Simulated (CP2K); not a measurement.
**SiF2 (SMILES F[Si]F) at PM3**

Aim: the vertical ionisation energy of SiF2 at PM3, from 2 runs. 

Program for the calculation: CP2K 2026.2.

5 further runs of the same task are left out: 1 that didn't finish, 4 set aside as unsound or not needed.

**1. The structure to begin with**

SiF2: 3 atoms, total charge 0, spin state singlet. SMILES: `F[Si]F`. Geometry: relaxed at PBE0-D4/def2-TZVP.

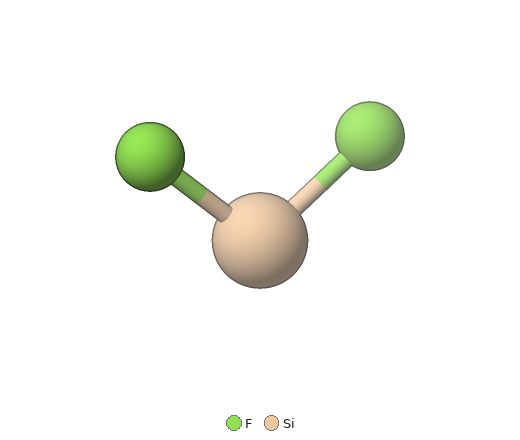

Viewed from a chosen angle; fluorine green, silicon light orange.

**2. A single-point energy at PM3**

File run.inp:

```
&FORCE_EVAL
 METHOD Quickstep
 &DFT
  CHARGE 0
  MULTIPLICITY 1
  &QS
   METHOD PM3
   EPS_DEFAULT 1.0E-10
   &SE
    &COULOMB
     CUTOFF [angstrom] 50
     RC_RANGE [angstrom] 0
    &END COULOMB
    &EXCHANGE
     CUTOFF [angstrom] 50
     RC_RANGE [angstrom] 0
    &END EXCHANGE
   &END SE
  &END QS
  ! no periodic images
  &POISSON
   PERIODIC NONE
   POISSON_SOLVER ANALYTIC
  &END POISSON
  ! SCF settings
  &SCF
   SCF_GUESS ATOMIC
   EPS_SCF 1.0E-06
   MAX_SCF 100
   ADDED_MOS 2
   &DIAGONALIZATION
    ALGORITHM STANDARD
   &END DIAGONALIZATION
   &MIXING
    METHOD DIRECT_P_MIXING
    ALPHA 0.4
   &END MIXING
  &END SCF
  &PRINT
   &MOMENTS
    PERIODIC F
    REFERENCE COM
    MAX_MOMENT 1
   &END MOMENTS
   &MO ON
    ENERGIES T
    OCCUPATION_NUMBERS T
    NDIGITS 6
    &EACH
     QS_SCF 0
    &END EACH
    ADD_LAST NUMERIC
   &END MO
   &HIRSHFELD OFF
   &END HIRSHFELD
  &END PRINT
 &END DFT
 ! structure
 &SUBSYS
  ! box in angstrom
  &CELL
   ABC [angstrom] 9 10.4 8.6
   PERIODIC NONE
  &END CELL
  &COORD
   SCALED T
   F    0.52771667   0.61765385   0.53252907
   Si   0.44313889   0.49330769   0.46747093
   F    0.55686111   0.38234615   0.51756395
  &END COORD
 &END SUBSYS
&END FORCE_EVAL

&GLOBAL
 PROJECT_NAME run
 RUN_TYPE ENERGY
 PRINT_LEVEL MEDIUM
&END GLOBAL
```

Run with:

```bash
OMP_NUM_THREADS=1 cp2k.psmp -i run.inp -o run.out
```

Output:

```text
CP2K| version string:                                       CP2K version 2026.2
 CP2K| Input file name                                                   run.inp

 GLOBAL| Basis set file name                                           BASIS_SET
 GLOBAL| Potential file name                                           POTENTIAL
 GLOBAL| Coordinate file name                                      __STD_INPUT__
 GLOBAL| Method name                                                        CP2K
 GLOBAL| Project name                                                        run
 GLOBAL| Run type                                                         ENERGY
 GLOBAL| FFT library                                                       FFTW3
 GLOBAL| Diagonalization library                                       ScaLAPACK
 GLOBAL| Global print level                                               MEDIUM
 GLOBAL| Total number of message passing processes                             1
 GLOBAL| Number of threads for this process                                    1
 GLOBAL| CPU model name                                                  UNKNOWN

 CELL| Volume [angstrom^3]:                                           804.960000
 CELL| Vector a [angstrom]:       9.000     0.000     0.000   |a| =     9.000000
 CELL| Vector b [angstrom]:       0.000    10.400     0.000   |b| =    10.400000
 CELL| Vector c [angstrom]:       0.000     0.000     8.600   |c| =     8.600000
 CELL| Angle (b,c), alpha [degree]:                                    90.000000
 CELL| Angle (a,c), beta  [degree]:                                    90.000000
 CELL| Angle (a,b), gamma [degree]:                                    90.000000
 CELL| Numerically orthorhombic:                                             YES
 CELL| Periodicity                                                          NONE

 GENERATE|  Preliminary Number of Bonds generated:                             0
 GENERATE|  Achieved consistency in connectivity generation.

                                   2008 - 2015

 SEMIEMPIRICAL|                             Coulomb Integral cutoff/taper values
 SEMIEMPIRICAL| Cutoff [a.u.]                                             94.486
 SEMIEMPIRICAL| Taper  [a.u.]                                             94.486
 SEMIEMPIRICAL| Range  [a.u.]                                              0.000

 SEMIEMPIRICAL|                            Exchange Integral cutoff/taper values
 SEMIEMPIRICAL| Cutoff [a.u.]                                             94.486
 SEMIEMPIRICAL| Taper  [a.u.]                                             94.486
 SEMIEMPIRICAL| Range  [a.u.]                                              0.000

 ATOMIC KIND INFORMATION

  1. Atomic kind: F                                     Number of atoms:       2

     Orbital Basis Set                                           Fluorine_STO-6G

       Number of orbital shell sets:                                           2
       Number of orbital shells:                                               2
       Number of primitive Cartesian functions:                               12
       Number of Cartesian basis functions:                                    4
       Number of spherical basis functions:                                    4
       Norm type:                                                              2

     AE Potential information for                                       Fluorine
       Gaussian exponent of the core charge distribution:               3.858025
       Electronic configuration (s p d ...):                       2   5   0   0

  2. Atomic kind: Si                                    Number of atoms:       1

     Orbital Basis Set                                            Silicon_STO-6G

       Number of orbital shell sets:                                           2
       Number of orbital shells:                                               2
       Number of primitive Cartesian functions:                               12
       Number of Cartesian basis functions:                                    4
       Number of spherical basis functions:                                    4
       Norm type:                                                              2

     AE Potential information for                                        Silicon
       Gaussian exponent of the core charge distribution:               1.623245
       Electronic configuration (s p d ...):                       2   2   0   0

 MOLECULE KIND INFORMATION

 All atoms are their own molecule, skipping detailed information

 TOTAL NUMBERS AND MAXIMUM NUMBERS

  Total number of            - Atomic kinds:                                   2
                             - Atoms:                                          3
                             - Shell sets:                                     6
                             - Shells:                                         6
                             - Primitive Cartesian functions:                 36
                             - Cartesian basis functions:                     12
                             - Spherical basis functions:                     12

  Maximum angular momentum of the orbital basis functions:                     1

 MODULE QUICKSTEP: ATOMIC COORDINATES IN ANGSTROM

   Atom Kind Element         X             Y             Z       Z(eff)     Mass
      1    1 F     9      4.749450      6.423600      4.579750   7.0000  18.9984
      2    2 Si   14      3.988250      5.130400      4.020250   4.0000  28.0855
      3    1 F     9      5.011750      3.976400      4.451050   7.0000  18.9984

 SCF PARAMETERS         Density guess:                                    ATOMIC
                        --------------------------------------------------------
                        max_scf:                                             100
                        max_scf_history:                                       0
                        max_diis:                                              4
                        --------------------------------------------------------
                        eps_scf:                                        1.00E-06
                        eps_scf_history:                                0.00E+00
                        eps_diis:                                       1.00E-01
                        eps_eigval:                                     1.00E-05
                        --------------------------------------------------------
                        level_shift [a.u.]:                             0.000000
                        added MOs                                         2    0
                        --------------------------------------------------------
                        Mixing method:                           DIRECT_P_MIXING
                        --------------------------------------------------------
                        No outer SCF

 PW_GRID| Information for grid number                                          1
 PW_GRID| Cutoff [a.u.]                                                      1.0
 PW_GRID| spherical cutoff:                                                   NO
 PW_GRID|   Bounds   1             -4       3                Points:           8
 PW_GRID|   Bounds   2             -4       4                Points:           9
 PW_GRID|   Bounds   3             -4       3                Points:           8
 PW_GRID| Volume element (a.u.^3)   9.431         Volume (a.u.^3)      5432.1394
 PW_GRID| Grid span                                                    FULLSPACE

 POISSON| Solver                                                        ANALYTIC
 POISSON| Periodicity                                                       NONE

 Extrapolation method: initial_guess

 Number of electrons:                                                         18
 Number of occupied orbitals:                                                  9
 Number of molecular orbitals:                                                11

 Number of orbital functions:                                                 12
 Number of independent orbital functions:                                     12

 SCF WAVEFUNCTION OPTIMIZATION

  Step     Update method      Time    Convergence         Total energy    Change
  ------------------------------------------------------------------------------
     1 P_Mix/Diag. 0.40E+00    0.0     0.81800572       -33.3817402108 -3.34E+01
     2 P_Mix/Diag. 0.40E+00    0.0     0.45006640       -33.9911315052 -6.09E-01
     3 P_Mix/Diag. 0.40E+00    0.0     0.25673169       -34.4040469579 -4.13E-01
     4 P_Mix/Diag. 0.40E+00    0.0     0.14790660       -34.6748070406 -2.71E-01
     5 P_Mix/Diag. 0.40E+00    0.0     0.08850312       -34.8475645812 -1.73E-01
     6 DIIS/Diag.  0.73E-02    0.0     0.06906144       -34.9556471941 -1.08E-01
     7 DIIS/Diag.  0.10E-02    0.0     0.00409904       -35.1260396154 -1.70E-01
     8 DIIS/Diag.  0.16E-02    0.0     0.00733182       -35.1260371652  2.45E-06
     9 DIIS/Diag.  0.25E-02    0.0     0.00444029       -35.1260093123  2.79E-05
    10 DIIS/Diag.  0.13E-03    0.0     0.00030622       -35.1260474196 -3.81E-05
    11 DIIS/Diag.  0.21E-04    0.0     0.00004589       -35.1260475189 -9.93E-08
    12 DIIS/Diag.  0.56E-05    0.0     0.00001404       -35.1260475226 -3.71E-09
    13 DIIS/Diag.  0.17E-05    0.0     0.00000436       -35.1260475230 -4.37E-10
    14 DIIS/Diag.  0.48E-06    0.0     0.00000185       -35.1260475230 -1.49E-11
    15 DIIS/Diag.  0.29E-07    0.0     0.00000009       -35.1260475230 -2.29E-12

  *** SCF run converged in    15 steps ***

  Core-core repulsion energy [eV]:                            566.03390836632161
  Core Hamiltonian energy [eV]:                             -1672.85036883576572
  Two-electron integral energy [eV]:                          301.97619591256910
  Electronic energy [eV]:                                   -1521.86227087948100

  Total energy [eV]:                                         -955.82836251315939

  Atomic reference energy [eV]:                               949.16108261447118
  Heat of formation [kcal/mol]:                              -153.75113919403202

 MO| EIGENVALUES AND OCCUPATION NUMBERS
 MO|
 MO|  Index      Eigenvalue [a.u.]        Eigenvalue [eV]             Occupation
 MO|      1              -0.824947             -22.447938               2.000000
 MO|      2              -0.764793             -20.811076               2.000000
 MO|      3              -0.618702             -16.835738               2.000000
 MO|      4              -0.606123             -16.493439               2.000000
 MO|      5              -0.595416             -16.202080               2.000000
 MO|      6              -0.593875             -16.160172               2.000000
 MO|      7              -0.561508             -15.279422               2.000000
 MO|      8              -0.559069             -15.213033               2.000000
 MO|      9              -0.316258              -8.605817               2.000000
 MO|     10              -0.055391              -1.507256               0.000000
 MO|     11               0.056778               1.545013               0.000000
 MO| Sum:                                                              18.000000
 MO| E(Fermi):           -0.316258 a.u.         -8.605817 eV
 MO| Band gap:            0.260867 a.u.          7.098561 eV

 POPULATION ANALYSIS

  # Atom   Element   Kind        Atomic population                    Net charge
       1      F         1                 7.299330                     -0.299330
       3      F         1                 7.299333                     -0.299333
       2      Si        2                 3.401337                      0.598663
 # Total charge                          18.000000                      0.000000

 SE_DIPOLE| Dipole type                                             non-periodic
 SE_DIPOLE| Moment [a.u.]          -0.04496107      -0.00352114      -0.02494974
 SE_DIPOLE| Moment [Debye]         -0.11427964      -0.00894984      -0.06341590
 SE_DIPOLE| Derivative [a.u.]       0.00000000       0.00000000       0.00000000

 ENERGY| Total FORCE_EVAL ( QS ) energy [hartree]            -35.126047523042921

 MEMORY| Estimated peak process memory [MiB]                                 138

 -------------------------------------------------------------------------------
 ----                             MULTIGRID INFO                            ----
 -------------------------------------------------------------------------------
 total grid count     :           600              cutoff [a.u.]            1.00

 -------------------------------------------------------------------------------
 -                                                                             -
 -                                T I M I N G                                  -
 -                                                                             -
 -------------------------------------------------------------------------------
 SUBROUTINE                       CALLS  ASD         SELF TIME        TOTAL TIME
                                MAXIMUM       AVERAGE  MAXIMUM  AVERAGE  MAXIMUM
 CP2K                                 1  1.0    0.002    0.002    0.018    0.018
 qs_energies                          1  2.0    0.000    0.000    0.013    0.013
 scf_env_do_scf                       1  3.0    0.000    0.000    0.012    0.012
 scf_env_do_scf_inner_loop           15  4.0    0.000    0.000    0.012    0.012
 qs_scf_new_mos                      15  5.0    0.000    0.000    0.009    0.009
 calculate_dm_sparse                 15  6.0    0.000    0.000    0.006    0.006
 cp_dbcsr_plus_fm_fm_t               15  7.0    0.000    0.000    0.006    0.006
 dbcsr_multiply_generic              15  8.0    0.000    0.000    0.004    0.004
 qs_ks_update_qs_env                 15  5.0    0.000    0.000    0.002    0.002
 make_m2s                            30  9.0    0.000    0.000    0.002    0.002
 rebuild_ks_matrix                   15  6.0    0.000    0.000    0.002    0.002
 build_se_fock_matrix                15  7.0    0.000    0.000    0.002    0.002
 qs_init_subsys                       1  2.0    0.000    0.000    0.002    0.002
 build_fock_matrix_coulomb           15  8.0    0.000    0.000    0.002    0.002
 dbcsr_finalize                     268 10.1    0.000    0.000    0.002    0.002
 -------------------------------------------------------------------------------

 -------------------------------------------------------------------------------
```

Wall time 0.22 s (1 thread of Arm Neoverse V2, shared host).

(Part 1 of 2 ends here.)
